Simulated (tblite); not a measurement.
**Single-point calculation of CH$_{7}$NOSi$_{2}$**

- system: CH$_{7}$NOSi$_{2}$, SMILES N[SiH2]C1O[SiH2]1
- method: GFN1-xTB, R-SCC, GBe solvent (tblite 0.8.0)

The geometry: force field.

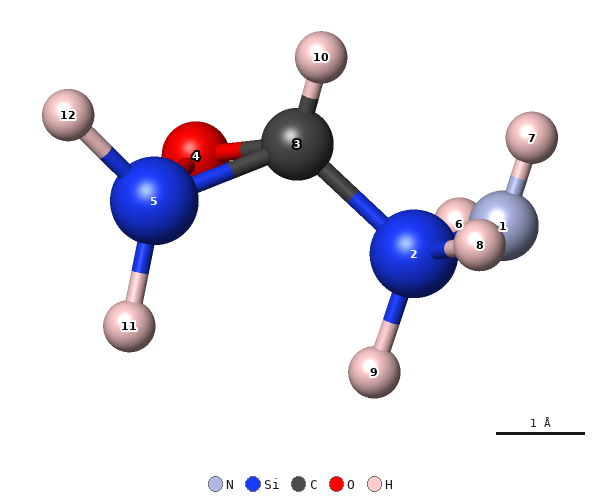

Fig. 1: The structure (ball-and-stick view, seen at a tilt; atoms are numbered from 1 in the order of the input). Bond lengths as drawn: C–H 1.07 Å, C–O 1.53 Å, C–Si 1.84 to 1.86 Å, H–N 0.97 to 1.07 Å, H–Si 1.44 to 1.47 Å, N–Si 1.71 Å and O–Si 1.71 Å.

Summary:

| quantity | value |
| --- | --- |
| outcome | converged |
| total energy | −17.530567 hartree |
| basis functions | 44 |
| largest force | 3.242 eV/Å |
| HOMO | −10.55 eV |
| LUMO | −6.26 eV |
| dipole moment | 3.32 D |
| hardware | 1 thread of Intel Xeon @ 2.70GHz, 189 GiB of memory available, shared host |
| peak memory | 0.068 GiB |

Settings chosen away from the usual ones: epsilon.

Input file (run.py):
```python
# GFN1-xTB single point
import json
import numpy as np
from tblite.interface import Calculator
from tblite.interface import symbols_to_numbers

geometry = """
N     -0.594100    -0.209100     2.254700
Si    -0.829100    -0.536900     0.595500
C      0.113300     0.684500    -0.403200
O      1.624300     0.506400    -0.543800
Si     0.835300     0.000100    -1.968900
H      0.346900    -0.213000     2.471500
H     -0.868000     0.809800     2.403200
H     -2.224100    -0.395200     0.274300
H     -0.372900    -1.912600     0.459200
H     -0.237300     1.692400    -0.401600
H      1.059200    -1.446400    -2.096100
H      1.223700     0.964700    -3.010900
"""
lines = [l.split() for l in geometry.strip().splitlines()]
symbols = [l[0] for l in lines]
numbers = np.array(symbols_to_numbers(symbols))
positions = np.array([l[1:4] for l in lines], float) / 0.529177210903

xtb = Calculator("GFN1-xTB", numbers, positions, charge=0, uhf=0)
xtb.add("gbe-solvation", 20, "p16")
wfn = xtb.singlepoint()

print(f"Energy: {wfn.get('energy'):.8f} Eh")
eps = np.atleast_2d(wfn.get("orbital-energies")) * 27.211386
occ = np.atleast_2d(wfn.get("orbital-occupations"))
filled = occ.sum(axis=0) if eps.shape[0] == 1 else occ[0]
homo = np.nonzero(filled > 0.5)[0].max()
print(f"HOMO {eps[0, homo]:.4f} eV")
if homo + 1 < eps.shape[1]:
    print(f"LUMO {eps[0, homo + 1]:.4f} eV, gap {eps[0, homo + 1] - eps[0, homo]:.4f} eV")
mu = wfn.get("dipole") * 2.541746
print(f"|mu|: {np.linalg.norm(mu):.4f} D, components " + " ".join(f"{c:.4f}" for c in mu))
q = wfn.get("charges")
print("Charges:", " ".join(f"{s}{i + 1}={c:+.4f}" for i, (s, c) in enumerate(zip(symbols, q))))
out = {k: np.asarray(wfn.get(k)).tolist() for k in ("energy", "gradient", "charges", "dipole", "orbital-energies", "orbital-occupations")}
out.update(symbols=symbols, positions=(positions * 0.529177210903).tolist())
json.dump(out, open("results.json", "w"))
```

Command:
```bash
python run.py
```

Output:
```
------------------------------------------------------------
  cycle        total energy    energy error   density error
------------------------------------------------------------
      1     -17.32837578466  -1.7481176E+01   5.6818417E-01
      2     -17.52782944061  -1.9945366E-01   2.9386232E-01
      3     -17.52986648442  -2.0370438E-03   1.0330524E-01
      4     -17.53012192285  -2.5543843E-04   1.5535380E-02
      5     -17.53051904134  -3.9711849E-04   5.8470327E-03
      6     -17.53056331278  -4.4271438E-05   1.3699641E-03
      7     -17.53056687965  -3.5668727E-06   3.6600684E-04
      8     -17.53056727962  -3.9997280E-07   8.9934634E-05
      9     -17.53056730088  -2.1253602E-08   2.8752886E-05
     10     -17.53056730336  -2.4880720E-09   7.8942410E-06
------------------------------------------------------------

 total:                                   0.010 sec
Energy: -17.53056730 Eh
HOMO -10.5503 eV
LUMO -6.2597 eV, gap 4.2907 eV
|mu|: 3.3160 D, components -1.3898 1.2592 -2.7347
Charges: N1=-0.5266 Si2=+0.2946 C3=+0.0476 O4=-0.4839 Si5=+0.3925 H6=+0.2303 H7=+0.2092 H8=-0.0739 H9=-0.0680 H10=+0.0406 H11=-0.0289 H12=-0.0334
```

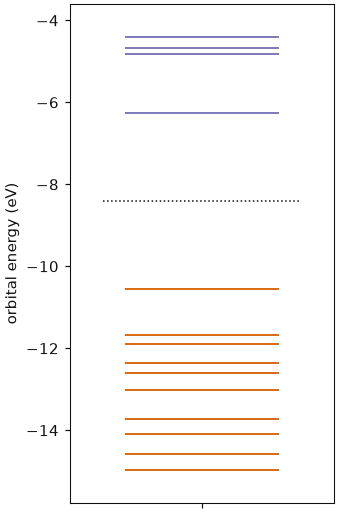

Fig. 2: Orbital energies near the frontier; the dotted line parts filled from empty levels, and levels within 0.02 eV of each other stand side by side. Highest filled −10.55 eV, lowest empty −6.26 eV, 4.29 eV apart.

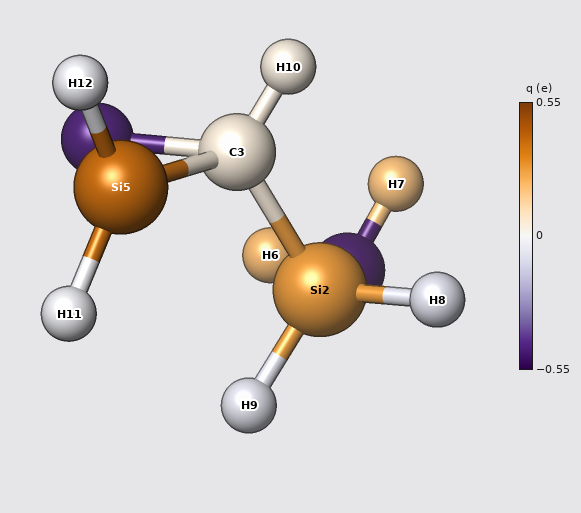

Fig. 3: Mulliken charges, as the colour of each atom (ball-and-stick view, seen at a tilt; atoms are numbered from 1 in the order of the input). By element: N −0.53, Si +0.29 to +0.39, C +0.05, O −0.48 and H −0.07 to +0.23 e.

Timing: the tblite run behind this (12 atoms in its input) took 0.23 s on one thread of Intel Xeon at 2.7 GHz. The machine was shared with other jobs, which can slow a run.
